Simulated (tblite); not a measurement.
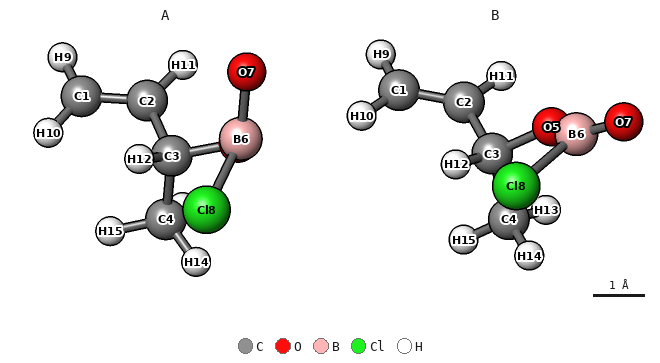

Two geometries of C4H7BClO2 (multiplicity 2), drawn at one scale. One is the start of a relaxation, the other its converged end. Style: ball-and-stick. Shown from a free direction.

These are results of GFN2-xTB geometry optimisation, gas phase (tblite), not measurements. 

Q: Which of the two is the end point?

A: Structure B is the relaxed one. The largest move after the best rigid fit is that of O7, 1.36 Å. Largest moves by element: O 1.36 Å, H 0.72 Å, Cl 0.64 Å, C 0.28 Å, B 0.17 Å. Some distances before and after: B6–O7 1.484 → 1.243 Å, B6–Cl8 1.856 → 2.015 Å, O5–B6 1.454 → 1.312 Å, C4–H15 1.131 → 1.086 Å. Bond angles that change, for instance: O5–B6–O7 119.5° → 146.4°, C3–O5–B6 106.5° → 130.0°, O7–B6–Cl8 118.5° → 99.6°. Among other motions, groups turn about O5–B6 by about 70°, C2–C3 by about 25°, C3–O5 by about 25°. Over 108 geometry steps the energy falls by 1.963 eV.

Time and hardware: the GFN2-xTB geometry optimisation behind this (15 atoms in its input) took 0.64 s of wall time on one thread of Arm Neoverse V2, with a peak memory of 0.18 GiB. The host was shared, so the time is rough.
